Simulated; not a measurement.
# SrCa2Ti3O9 (perovskite [001] superlattice) (P4mm): the gap up the ladder of methods, part 2 of 2

Aim: the gap of SrCa2Ti3O9 (perovskite [001] superlattice) (P4mm) at several levels of theory on one structure, with the time that each takes.

Density functionals, hybrids and G0W0, plane waves, PAW. Known limits of the many-body steps: finite bands, screening cutoff and k mesh; no spin-orbit coupling in G0W0; screening cutoff under 40 eV in some runs.

So far. Step 3 (LDA+SOC on the 6×6×2 mesh): Over mesh and listed points the gap is 1.758 eV, from k = (0.500, 0.500, 0.500) to k = Γ. The least direct gap found is 2.348 eV, at k = (0.000, 0.000, 0.500). LDA+SOC against LDA: 1.758 − 1.758 = +0.000 eV, with the same mesh, set of files (read in its fully relativistic form for the spin-orbit run) and cutoff, and both edges at the same k points.

The structure was built from a prototype and need not be the compound's stable phase.

**5. G0W0@LDA, 4×4×2 mesh, 327 empty bands, screening to 90 eV, PAW set soft_1 files**

G0W0 replaces the xc potential by a self-energy built once from the orbitals of the start. Levels are corrected in the window of bands that the input names, at points of the mesh.

This step: G0W0 on LDA, plane waves, PAW; PAW set soft_1.

input.yaml reads:

```yaml
crystal:
  lattice:
    - [3.8045773291, 0.0, 0.0]
    - [0.0, 3.8045773291, 0.0]
    - [0.0, 0.0, 11.6835785208]
  atoms:
    - { symbol: Sr, position: [0.0, 0.0, 0.0980510756] }
    - { symbol: O, position: [0.5, 0.5, 0.0785108879] }
    - { symbol: Ti, position: [0.5, 0.5, 0.2624136497] }
    - { symbol: O, position: [0.5, 0.0, 0.2457860363] }
    - { symbol: O, position: [0.0, 0.5, 0.2457860363] }
    - { symbol: Ca, position: [0.0, 0.0, 0.4401599465] }
    - { symbol: O, position: [0.5, 0.5, 0.4164249785] }
    - { symbol: Ti, position: [0.5, 0.5, 0.5917414226] }
    - { symbol: O, position: [0.5, 0.0, 0.5744821911] }
    - { symbol: O, position: [0.0, 0.5, 0.5744821911] }
    - { symbol: Ca, position: [0.0, 0.0, 0.771176202] }
    - { symbol: O, position: [0.5, 0.5, 0.7467904033] }
    - { symbol: Ti, position: [0.5, 0.5, 0.9228523167] }
    - { symbol: O, position: [0.5, 0.0, 0.9052151201] }
    - { symbol: O, position: [0.0, 0.5, 0.9052151201] }
kpoints:
  mp_grid: { grid: [4, 4, 2] }
hamiltonian:
  xc: lda
  pseudopotentials: { kind: paw, paw: { folder: soft_1 }, xc_functional: pbe }
scf:
  occupations: { method: fixed }
gw:
  n_empty_bands: 327
  ecut_chi: 90.0
  qp_bands: [v4, c4]
  qp_kpoints: band_edges
  screening: { model: contour_deformation }
```

Run with:

```sh
dft run input.yaml --threads 4 --pin off --max-ram 17510MiB --backend cpu --events-out ev --progress --plain --runs-dir out
```

Numbers of over 12 decimals in the logs are rounded to 6 here.

Log:

```text
[...]
Crystal: 15 atoms, lattice volume = 169.118 Å³
Basis set: ecut = 420 eV, 3295 PW (Γ)
Bands: 75, of which v1, the nominal top of the filled ones, is band 60 counted from 1 (59 counted from 0)
Symmetry: 8 space group operations
[...]
k-points: 12 of 32
[...]
11    60      9.6696   -26.1188     4.8164   -21.2408  0.7326     9.6079     9.6080  root
    11    61     13.6917   -14.7784    -6.9845   -23.6166  0.7124    15.6505    15.5453  root ?
    11    62     13.6917   -14.7784    -6.9845   -23.6166  0.7124    15.6505    15.5453  root ?
    11    63     13.8321   -14.7326    -7.0511   -23.6303  0.7102    15.7850    15.6787  root ?
    11    64     13.8321   -14.7326    -7.0511   -23.6303  0.7102    15.7850    15.6787  root ?
[key lines of the parts left out:]
SCF converged after 11 iterations
Free energy (F): -19364.149523 eV
Fermi energy:    9.669565 eV
```

Wall time 4.4 min (4 threads of Arm Neoverse V1, shared host); peak memory 2.5 GiB.

This step gave:

* bands summed: 387
* RPA ε∞ on this mesh (eigenvalues): 5.430, 5.927, 5.927
* plane waves in the screening matrix: 307
* G0W0 gap over the corrected points: 3.631 eV
* k of the valence top: -0.5, -0.5, -0.5
* k of the conduction bottom: 0, 0, 0
* starting gap on the mesh: 1.758 eV
* Z at the valence top: 0.7326
* Z at the conduction bottom: 0.7552
* least direct G0W0 gap over the corrected points: 4.232 eV

Over 8 of 12 irreducible mesh points the G0W0 gap is 3.631 eV, from k = (-0.500, -0.500, -0.500) to k = Γ. The LDA gap of this run on the mesh is 1.758 eV. The two states that bound the G0W0 gap lie that far apart at the start, so the correction of the gap is 3.631 − 1.758 = +1.873 eV. The program marks 13 of the 64 corrected levels as in doubt (energies apart), neither edge state among them.

**6. The ladder**

Each gap is the least one over the points named; times are wall times on shared hosts, not benchmarks. A G0W0 time includes the run's own self-consistent start. Runs with listed points see these and the mesh alone, so an edge that moves elsewhere is missed. Rows marked * are further runs, not shown as steps, whose inputs differ from the G0W0 step on the same start in the columns given; solver thresholds can differ too. Rows marked ? have an edge level that the program doubts. Symmetry makes (0.500, 0.500, 0.500) and (-0.500, -0.500, -0.500) one point.

| level | mesh | files, cutoff | bands summed, screening | points | gap (eV) | valence top | conduction bottom | least direct gap (eV) | time |
| --- | --- | --- | --- | --- | --- | --- | --- | --- | --- |
| LDA | 6×6×2 | soft_1 PAW, 420 eV | - | mesh and path | 1.758 | (0.500, 0.500, 0.500) | Γ | 2.369 | 31 s |
| LDA+SOC | 6×6×2 | soft_1 PAW, 420 eV | - | mesh and listed points | 1.758 | (0.500, 0.500, 0.500) | Γ | 2.348 | 94 s |
| HSE06 | 4×4×2 | soft_1 PAW, 420 eV | - | mesh and listed points | 3.402 | (0.500, 0.500, 0.500) | Γ | 4.055 | 2.3 min |
| G0W0@LDA*? | 4×4×2 | soft_1 PAW, 420 eV | 142, 36 eV | 8 of 12 irreducible mesh points | 4.186 | (-0.500, -0.500, -0.500) | Γ | 4.760 | 70 s |
| G0W0@LDA | 4×4×2 | soft_1 PAW, 420 eV | 387, 90 eV | 8 of 12 irreducible mesh points | 3.631 | (-0.500, -0.500, -0.500) | Γ | 4.232 | 4.4 min |

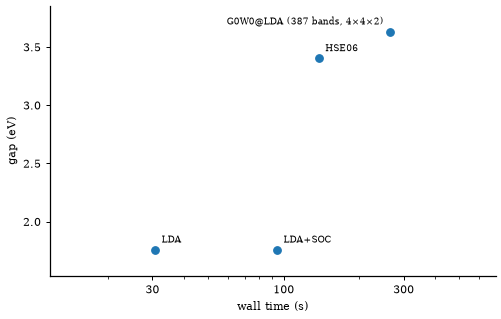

Gap against wall time for the runs shown as steps.

**7. What came out**

| Quantity | Value |
| --- | --- |
| LDA, over mesh and path | 1.758 eV |
| LDA+SOC, over mesh and listed points | 1.758 eV |
| HSE06, over mesh and listed points | 3.402 eV |
| G0W0@LDA (387 bands, 4×4×2), over 8 of 12 irreducible mesh points | 3.631 eV |
| known limits | finite bands, screening cutoff and k mesh; no spin-orbit coupling in G0W0; screening cutoff under 40 eV in some runs |

What this shows: The rows run from 1.758 eV (LDA+SOC) to 4.186 eV (G0W0@LDA (142 bands, 4×4×2)). They differ in mesh, bands and screening cutoff of G0W0 and the points over which the gap was sought as well as in level, so only pairs that share these are like for like. LDA+SOC against LDA: 1.758 − 1.758 = +0.000 eV, with the same mesh, set of files (read in its fully relativistic form for the spin-orbit run) and cutoff, and both edges at the same k points. The spin-orbit run sees mesh and listed points alone, so its gap is an upper bound: the coupling can move an edge off these points, the more so as this crystal has no centre of inversion, and the change over the zone, its sign included where it is small, is not known. G0W0@LDA (387 bands, 4×4×2) moves the gap of its own start on the mesh by 3.631 − 1.758 = +1.873 eV, between the same two levels. Both edges that LDA shows over mesh and path lie at k points where levels were corrected. Levels at other points were not corrected, so a lower G0W0 gap elsewhere in the zone is not ruled out. What spin-orbit coupling does to the G0W0 levels was not computed, so no sum with the G0W0 gap is formed. For G0W0@LDA: from 142 bands and 36 eV to 387 bands and 90 eV the gap moves by 3.631 − 4.186 = −0.555 eV; bands and screening cutoff rise together, so their parts are not told apart. Two runs can't test a law of convergence, so the limit is not known. For G0W0@LDA (387 bands, 4×4×2): the program marks 13 of the 64 corrected levels as in doubt (energies apart), neither edge state among them. The G0W0 runs are scalar-relativistic. No pair of G0W0 runs that differ in the mesh alone is shown (4×4×2 is a supercell whose nearest images lie 15 Å apart), so the error from the mesh is not known here. G0W0 is shown with one set of atomic data (soft_1 PAW), so the error from the files is not known here. A screening cutoff under 40 eV is crude: G0W0@LDA with 142 bands at 36 eV.

[Paths, hosts, dates, memory and timing lines, banners, echoed tables and standing remarks are left out of the program output.]

[Logs are printed without paths, hosts, clocks, repeated set-up lines and the standing remarks that a program may print on its own settings, such as how far it seeks lower states.]

[Runs of the session that timed out or met a known fault of the program may be left out.]

[Cells called generated may have been cut or substituted from an entry of the Crystallography Open Database or the Materials Project.]

[Hosts, paths, dates, database ids (printed as entryN), source tags and the programs' standing remarks are cut or masked in the printed files.]

[Where an RPA ε∞ is given, it is that of the G0W0 mesh and is not shown converged in it. Names of k-points follow the symmetry that the program found, which can be lower than the space group named. Band edges on a path are those of the sampled points; other points can move an edge, and change direct to indirect where valleys lie close.]

[Hybrid gaps are those of their k-mesh and are not shown converged in it.]
